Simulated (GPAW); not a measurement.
# 1T-NbSSe monolayer: simulated STM images

What would a tunnelling microscope show on 1T-NbSSe monolayer?

Main program and level: GPAW 26.7.0; GPAW, PAW setups; layer in a repeated cell with vacuum, relaxation of atoms and in-plane cell, in the first sound run; inputs show where later runs differ.

## Step 1: Starting point

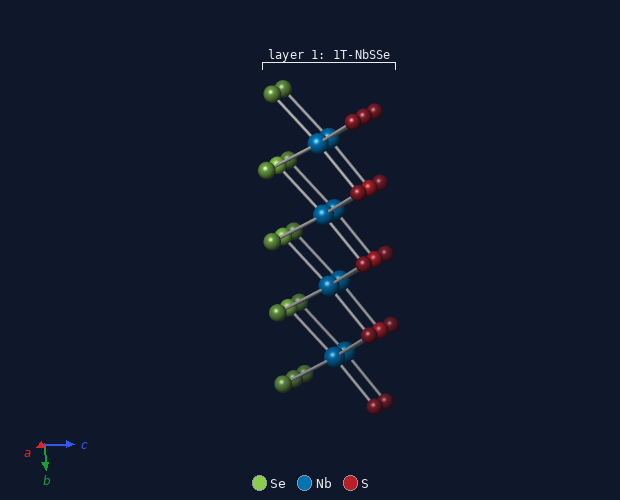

The starting structure, seen from the side, with the c axis across the page (selenium green, niobium blue, sulfur red). 1×3×1 cells are drawn. Some periodic images of atoms are drawn too.

The cell holds 3 atoms: 1 Se, 1 Nb and 1 S. Its edges and angles: a = 3.405 Å, b = 3.405 Å, c = 19.463 Å, α = 90.0°, β = 90.0°, γ = 120.0°. Vacuum lies along c.

## Step 2: Relaxing the atoms

Forces are removed first; all later runs use this geometry.

run.py reads:

```python
import json
import numpy as np
from ase import Atoms
from ase.filters import FrechetCellFilter
from ase.optimize import BFGS
from gpaw import GPAW, PW

slab = Atoms(
    ['Se', 'Nb', 'S'],
    positions=[
        [1.70250, 0.98294, 8.00000],
        [0.00000, 0.00000, 9.84492],
        [-0.00000, 1.96588, 11.46277]],
    cell=[[3.405, 0.0, 0.0], [-1.7025, 2.94882, 0.0], [0.0, 0.0, 19.4628]],
    pbc=[True, True, True])

slab.calc = GPAW(mode=PW(600), xc='PBE', kpts={'size': (9, 9, 1), 'gamma': True},
                 occupations={'name': 'fermi-dirac', 'width': 0.05}, nbands='160%',
                 convergence={'density': 1e-05}, maxiter=200,
                 symmetry={'tolerance': 1e-3}, txt='slab.txt')
result = {}
# The in-plane cell is free; stress needs a cell that repeats along all three vectors
path = []
opt = BFGS(FrechetCellFilter(slab, mask=[1, 1, 0, 0, 0, 1]), maxstep=0.2)
opt.attach(lambda: path.append((slab.get_potential_energy(), slab.positions.tolist(), slab.get_forces().tolist())))
result['relaxed'] = bool(opt.run(fmax=0.02, steps=45))
result['path'] = path
result['cell'] = slab.cell.tolist()
print('in-plane lattice', slab.cell.cellpar().round(4)[[0, 1, 5]])
energy = slab.get_potential_energy()
fermi = slab.calc.get_fermi_level()
v = slab.calc.get_electrostatic_potential().mean((0, 1)) - fermi
n = slab.calc.get_pseudo_density().mean((0, 1))
L = slab.cell[2, 2]
z = np.arange(len(v)) * L / len(v)
low, high = slab.positions[:, 2].min(), slab.positions[:, 2].max()
below, above = np.interp([low - 5.8, high + 5.8], z, v)
slopes = [np.interp(x, z, np.gradient(v, z)) for x in (low - 5.8, high + 5.8)]
eps = np.array([[slab.calc.get_eigenvalues(k, s) for k in range(len(slab.calc.get_ibz_k_points()))]
                for s in range(slab.calc.get_number_of_spins())]) - fermi
top, bottom = eps[eps < 0].max(), eps[eps > 0].min()
dipole = slab.get_dipole_moment()[2]
print(f'energy {energy:.4f} eV, Fermi level {fermi:.4f} eV, dipole {dipole:.5f} e A')
print(f'potential 5.8 A off the faces, from the Fermi level: lower {below:.4f} eV, upper {above:.4f} eV')
print(f'slope of the potential there: lower {slopes[0]:.5f}, upper {slopes[1]:.5f} eV/A')
print(f'nearest levels on the mesh: {top:.4f} and {bottom:.4f} eV')
print('magnetic moment', round(slab.get_magnetic_moment(), 3))
result.update(energy=energy, fermi=fermi, dipole=dipole, below=below, above=above, slopes=slopes, edges=[top, bottom],
              z=z.tolist(), v=v.tolist(), n=n.tolist(), positions=slab.positions.tolist(),
              forces=slab.get_forces(apply_constraint=False).tolist(), moments=slab.get_magnetic_moments().tolist())
json.dump(result, open('result.json', 'w'))
```

On the command line:

```
$ OMP_NUM_THREADS=1 OPENBLAS_NUM_THREADS=1 python run.py
```

Output:

```text
Step          Energy          fmax
BFGS:    0      -20.559109        1.408395
BFGS:    1      -20.616095        1.143846
BFGS:    2      -20.709988        0.404146
BFGS:    3      -20.714700        0.269953
BFGS:    4      -20.719058        0.177474
BFGS:    5      -20.727594        0.202139
BFGS:    6      -20.730789        0.121508
BFGS:    7      -20.731526        0.045705
BFGS:    8      -20.731580        0.021202
BFGS:    9      -20.731586        0.005793
in-plane lattice [  3.4308   3.4308 120.    ]
energy -20.7207 eV, Fermi level -1.2060 eV, dipole -0.03039 e A
potential 5.8 A off the faces, from the Fermi level: lower 5.0787 eV, upper 5.2082 eV
slope of the potential there: lower -0.02780, upper -0.02776 eV/A
nearest levels on the mesh: -0.0295 and 0.0157 eV
magnetic moment 0.0
```

It took 3.9 min on 1 thread of Arm Neoverse V1, shared host; peak memory 0.33 GiB.

Numbers from this step:

* dipole along the normal: -0.03039 e·Å
* levels nearest the Fermi level on the mesh: -0.02949, 0.01565 eV from the Fermi level

Electrostatic potential energy of an electron (without an applied field's), less the Fermi level, planar mean against z:

```tsv
z (Å)	electrostatic potential energy of an electron (without an applied field's), less the Fermi level, planar mean (eV)
0	5.14
2	5.09
4	5.03
6	4.90
8	-17.0
10	-18.3
12	0.124
14	5.29
16	5.24
18	5.18
```

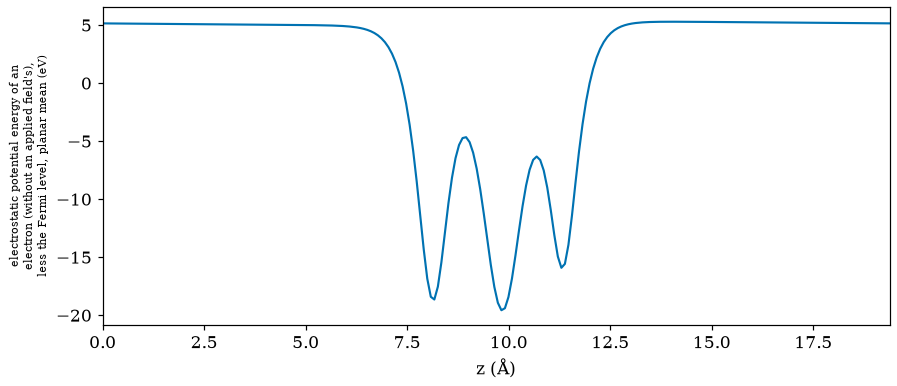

Electrostatic potential energy of an electron (without an applied field's), less the Fermi level, planar mean against z.

The pseudo valence density, planar mean by z:

```tsv
z (Å)	pseudo valence density, planar mean (e/Å³)
4	9.9e-6
5	2.0e-4
6	0.00413
7	0.0847
8	0.245
9	0.387
10	1.06
11	0.450
12	0.237
13	0.0127
14	5.1e-4
15	2.3e-5
```

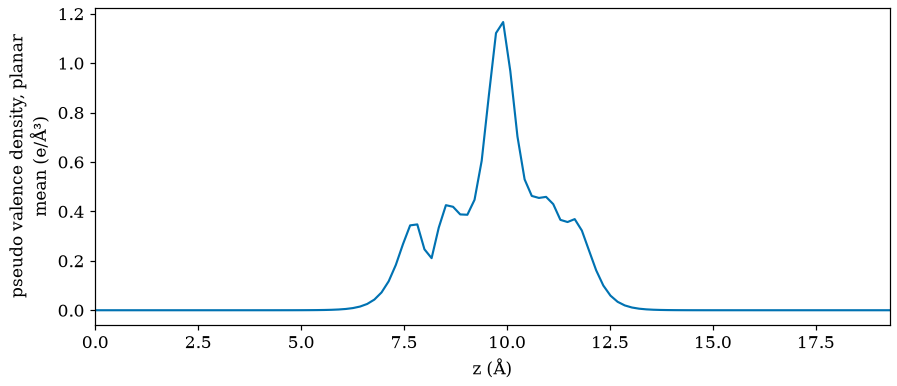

Pseudo valence density, planar mean, plotted against z.

The relaxation lowered the energy of the cell by 0.173 eV (energies extrapolated to zero smearing; the optimiser's log prints free energies). The largest force left on a free atom is 0.0058 eV/Å.

## Step 3: Plane waves, PBE

With the geometry fixed, the planar mean of the potential gives the vacuum level on each side.

This step: GPAW, PAW setups; slab in vacuum (GPAW 26.7.0).

The cell differs from the one that the last finished run ended in (c 19.463 → 19.203 Å).

run.py reads:

```python
import json
import numpy as np
from ase import Atoms
from ase.dft.stm import STM
from gpaw import GPAW, PW

slab = Atoms(
    ['Se', 'Nb', 'S'],
    positions=[
        [1.71539, 0.99038, 8.00000],
        [0.00000, -0.00000, 9.71232],
        [0.00000, 1.98077, 11.20305]],
    cell=[[3.43078, 0.0, 0.0], [-1.71539, 2.97115, 0.0], [0.0, 0.0, 19.203]],
    pbc=[True, True, False])

slab.calc = GPAW(mode=PW(400), xc='PBE', kpts={'size': (9, 9, 1), 'gamma': True},
                 occupations={'name': 'fermi-dirac', 'width': 0.05}, nbands='160%',
                 convergence={'density': 1e-05}, maxiter=200,
                 poissonsolver={'dipolelayer': 'xy'},
                 symmetry={'tolerance': 1e-3}, txt='slab.txt')
result = {}
energy = slab.get_potential_energy()
fermi = slab.calc.get_fermi_level()
v = slab.calc.get_electrostatic_potential().mean((0, 1)) - fermi
n = slab.calc.get_pseudo_density().mean((0, 1))
L = slab.cell[2, 2]
z = np.arange(len(v)) * L / len(v)
low, high = slab.positions[:, 2].min(), slab.positions[:, 2].max()
below, above = np.interp([low - 5.8, high + 5.8], z, v)
slopes = [np.interp(x, z, np.gradient(v, z)) for x in (low - 5.8, high + 5.8)]
eps = np.array([[slab.calc.get_eigenvalues(k, s) for k in range(len(slab.calc.get_ibz_k_points()))]
                for s in range(slab.calc.get_number_of_spins())]) - fermi
top, bottom = eps[eps < 0].max(), eps[eps > 0].min()
dipole = slab.get_dipole_moment()[2]
print(f'energy {energy:.4f} eV, Fermi level {fermi:.4f} eV, dipole {dipole:.5f} e A')
print(f'potential 5.8 A off the faces, from the Fermi level: lower {below:.4f} eV, upper {above:.4f} eV')
print(f'slope of the potential there: lower {slopes[0]:.5f}, upper {slopes[1]:.5f} eV/A')
print(f'nearest levels on the mesh: {top:.4f} and {bottom:.4f} eV')
print('magnetic moment', round(slab.get_magnetic_moment(), 3))
result.update(energy=energy, fermi=fermi, dipole=dipole, below=below, above=above, slopes=slopes, edges=[top, bottom],
              z=z.tolist(), v=v.tolist(), n=n.tolist(), positions=slab.positions.tolist(),
              forces=slab.get_forces(apply_constraint=False).tolist(), moments=slab.get_magnetic_moments().tolist())

# Images need the states of the whole zone, up to time reversal
slab.calc = slab.calc.fixed_density(symmetry={'point_group': False}, txt='states.txt', nbands='250%',
                                    convergence={'bands': 'CBM+1.3'})
stm = STM(slab)
result['stm'] = []
for bias in [-1.0, 1.0]:
    height = high + 3.5
    current = stm.get_averaged_current(bias, height)
    x, y, h = stm.scan(bias, current)
    i, f = divmod(height / L * stm.ldos.shape[2], 1)
    I = abs((1 - f) * stm.ldos[:, :, int(i)] + f * stm.ldos[:, :, int(i) + 1])
    print(f'bias {bias} V: mean current at 3.5 A {current:.4e}, corrugation {np.ptp(h):.4f} A')
    result['stm'].append(dict(bias=bias, current=current, h=(h - high).tolist(), I=I.tolist()))
json.dump(result, open('result.json', 'w'))
```

Output:

```text
energy -20.6866 eV, Fermi level -1.1551 eV, dipole -0.02218 e A
potential 5.8 A off the faces, from the Fermi level: lower 4.9493 eV, upper 5.3444 eV
slope of the potential there: lower -0.00002, upper 0.00004 eV/A
nearest levels on the mesh: -0.0299 and 0.0156 eV
magnetic moment 0.0
bias -1.0 V: mean current at 3.5 A 3.2723e-06, corrugation 0.5973 A
bias 1.0 V: mean current at 3.5 A 1.6699e-05, corrugation 0.1965 A
```

It took 61 s on 1 thread; peak memory 0.32 GiB.

This step gave:

* dipole along the normal: -0.02218 e·Å
* levels nearest the Fermi level on the mesh: -0.02993, 0.01564 eV from the Fermi level
* upper work function: 5.344 eV
* lower work function: 4.949 eV
* corrugation -1: 0.5973 Å
* corrugation 1: 0.1965 Å

Table of electrostatic potential energy of an electron (without an applied field's), less the Fermi level, planar mean by z:

```tsv
z (Å)	electrostatic potential energy of an electron (without an applied field's), less the Fermi level, planar mean (eV)
0	5.15
1	4.95
2	4.95
3	4.95
4	4.95
5	4.94
6	4.83
7	2.46
8	-18.7
9	-6.19
10	-15.6
11	-13.3
12	1.82
13	5.20
14	5.34
15	5.34
16	5.34
17	5.34
18	5.34
19	5.26
```

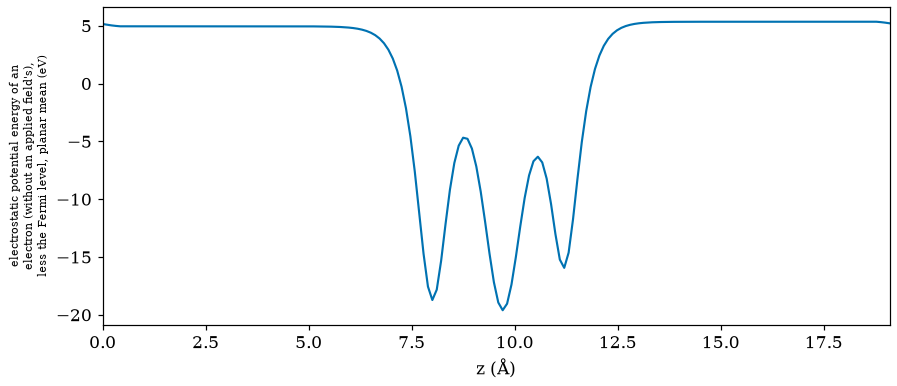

Electrostatic potential energy of an electron (without an applied field's), less the Fermi level, planar mean, plotted against z.

Pseudo valence density, planar mean against z:

```tsv
z (Å)	pseudo valence density, planar mean (e/Å³)
4	1.5e-5
5	3.1e-4
6	0.00616
7	0.122
8	0.239
9	0.420
10	0.880
11	0.418
12	0.179
13	0.00817
14	3.4e-4
15	1.5e-5
```

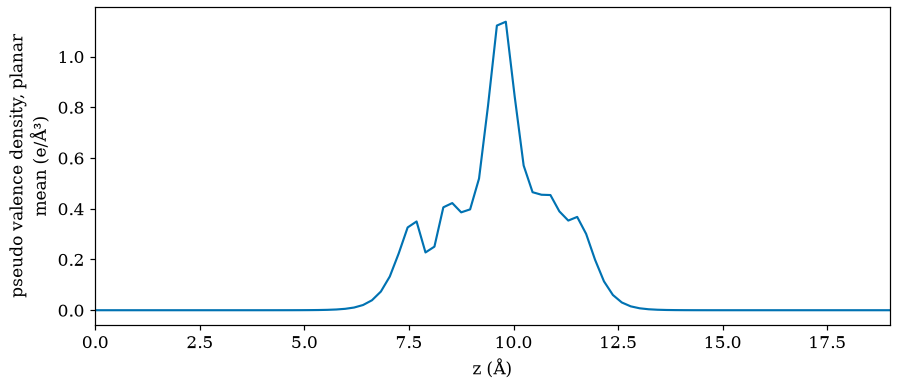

Pseudo valence density, planar mean against z.

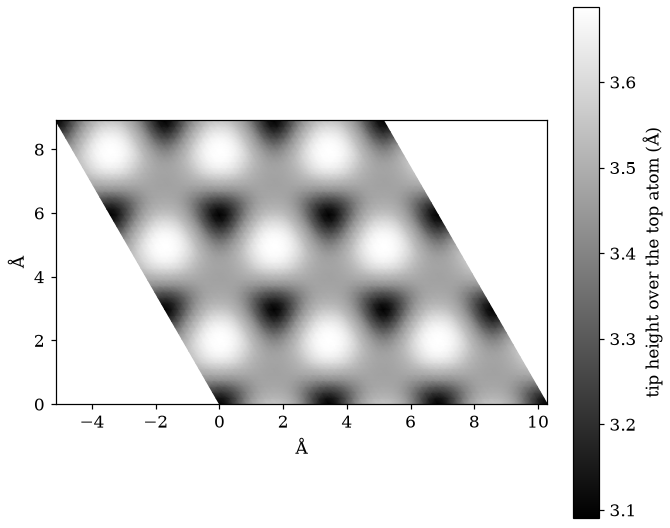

Tip height over the top atom over a1 and a2. Sample bias -1 V, constant current at the mean current 3.5 Å over the top atom. The cell is repeated, with its origin at the lower left corner.

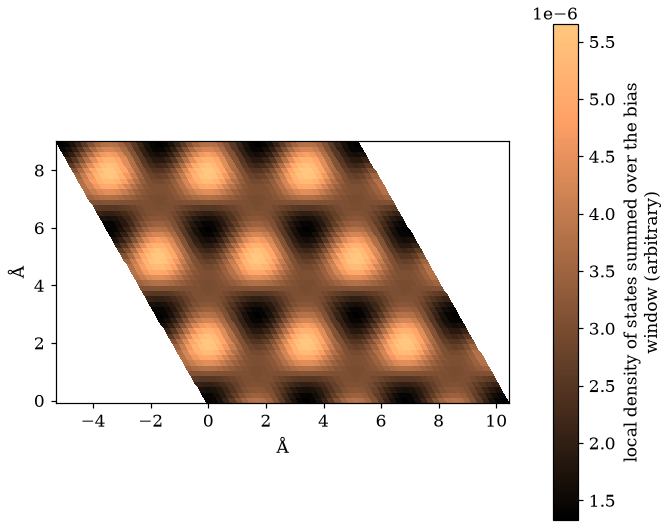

Local density of states summed over the bias window over a1 and a2. Sample bias -1 V, constant height 3.5 Å over the top atom. The cell is repeated, with its origin at the lower left corner.

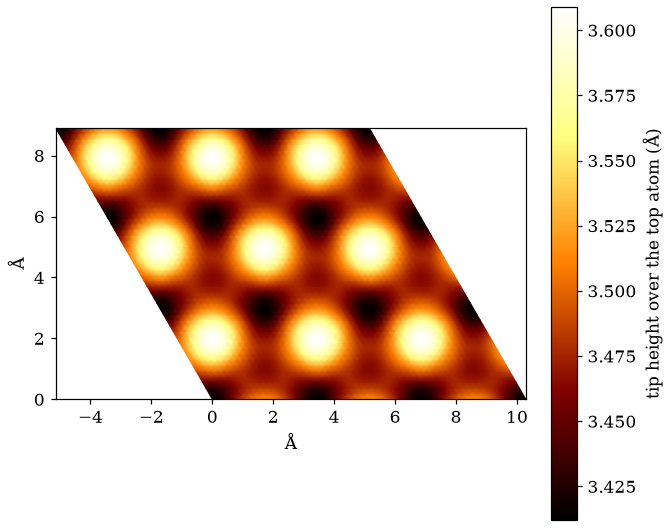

Tip height over the top atom over a1 and a2. Sample bias 1 V, constant current at the mean current 3.5 Å over the top atom. The cell is repeated, with its origin at the lower left corner.

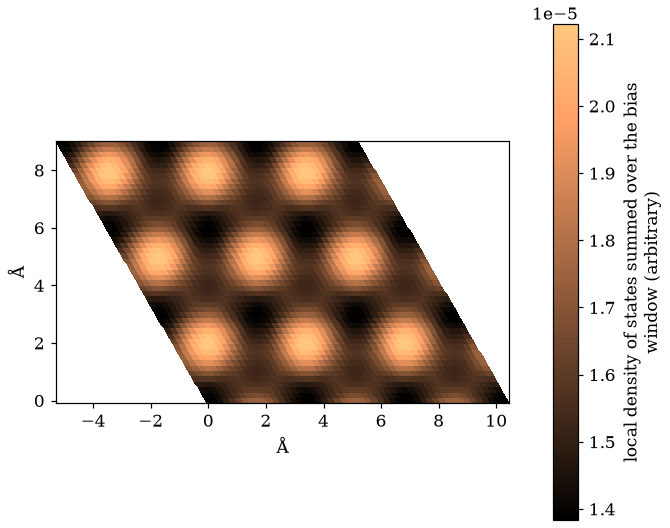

Local density of states summed over the bias window over a1 and a2. Sample bias 1 V, constant height 3.5 Å over the top atom. The cell is repeated, with its origin at the lower left corner.

The potential is flat to 4.0e-5 eV/Å where it is read, so the vacuum is wide enough.

## Step 4: A changed run

One more run, with changed settings.

run.py reads:

```python
import json
import numpy as np
from ase import Atoms
from gpaw import GPAW, PW

slab = Atoms(
    ['Se', 'Nb', 'S'],
    positions=[
        [1.71539, 0.99038, 8.00000],
        [0.00000, -0.00000, 9.71232],
        [0.00000, 1.98077, 11.20305]],
    cell=[[3.43078, 0.0, 0.0], [-1.71539, 2.97115, 0.0], [0.0, 0.0, 19.203]],
    pbc=[True, True, False])

slab.calc = GPAW(mode=PW(400), xc='PBE', kpts={'size': (9, 9, 1), 'gamma': True},
                 occupations={'name': 'fermi-dirac', 'width': 0.05}, nbands='160%',
                 convergence={'density': 1e-05}, maxiter=50,
                 poissonsolver={'dipolelayer': 'xy'},
                 symmetry={'tolerance': 1e-3}, txt='slab.txt')
result = {}
energy = slab.get_potential_energy()
fermi = slab.calc.get_fermi_level()
v = slab.calc.get_electrostatic_potential().mean((0, 1)) - fermi
n = slab.calc.get_pseudo_density().mean((0, 1))
L = slab.cell[2, 2]
z = np.arange(len(v)) * L / len(v)
low, high = slab.positions[:, 2].min(), slab.positions[:, 2].max()
below, above = np.interp([low - 1.0, high + 1.0], z, v)
slopes = [np.interp(x, z, np.gradient(v, z)) for x in (low - 1.0, high + 1.0)]
eps = np.array([[slab.calc.get_eigenvalues(k, s) for k in range(len(slab.calc.get_ibz_k_points()))]
                for s in range(slab.calc.get_number_of_spins())]) - fermi
top, bottom = eps[eps < 0].max(), eps[eps > 0].min()
dipole = slab.get_dipole_moment()[2]
print(f'energy {energy:.4f} eV, Fermi level {fermi:.4f} eV, dipole {dipole:.5f} e A')
print(f'potential 1.0 A off the faces, from the Fermi level: lower {below:.4f} eV, upper {above:.4f} eV')
print(f'slope of the potential there: lower {slopes[0]:.5f}, upper {slopes[1]:.5f} eV/A')
print(f'nearest levels on the mesh: {top:.4f} and {bottom:.4f} eV')
print('magnetic moment', round(slab.get_magnetic_moment(), 3))
result.update(energy=energy, fermi=fermi, dipole=dipole, below=below, above=above, slopes=slopes, edges=[top, bottom],
              z=z.tolist(), v=v.tolist(), n=n.tolist(), positions=slab.positions.tolist(),
              forces=slab.get_forces(apply_constraint=False).tolist(), moments=slab.get_magnetic_moments().tolist())
json.dump(result, open('result.json', 'w'))
```

Output:

```text
energy -20.6866 eV, Fermi level -1.1551 eV, dipole -0.02218 e A
potential 1.0 A off the faces, from the Fermi level: lower 2.4570 eV, upper 3.4922 eV
slope of the potential there: lower -7.58660, upper 6.02555 eV/A
nearest levels on the mesh: -0.0299 and 0.0156 eV
magnetic moment 0.0
```

The job ended after 15 s (1 thread; peak memory 0.18 GiB).

The run finished. A setting was moved off its sound value on purpose, so it serves as a test and not as the result.

The fault put into the input: the potential probed 1 A off the face (probe = 1.0).

## Step 5: Results

```json
{"work function, upper and lower face": "5.344 and 4.949 eV", "dipole along the normal": "-0.0222 e Å", "corrugation at -1 V": "0.597 Å", "corrugation at 1 V": "0.197 Å"}
```

In words: The corrugation at constant current is largest at -1 V, where the tip height varies by 0.60 Å over the cell. Negative sample bias images filled states, positive bias empty ones. The two faces differ by 0.40 eV, the step that the slab's dipole makes (e p/(ε0 A) gives 0.39 eV), so the dipole layer is needed. The images are of Tersoff-Hamann type: an s-wave tip, no tip-sample forces, heights closer than in a microscope. The relaxation of atoms and cell ran in a fully periodic cell without the dipole layer, so the atoms of this polar layer felt a small spurious field. The cell holds an odd number of electrons, so without spin polarisation it must come out metallic and without a moment, whatever its true state. The layer's cell and atoms come from the relaxation; spin-orbit coupling and temperature are left out.

[Logs are printed without paths, hosts, clocks, repeated set-up lines and the standing remarks that a program may print on its own settings, such as how far it seeks lower states.]

[Hosts, paths, dates, database ids (printed as entryN), source tags and the programs' standing remarks are cut or masked in the printed files.]
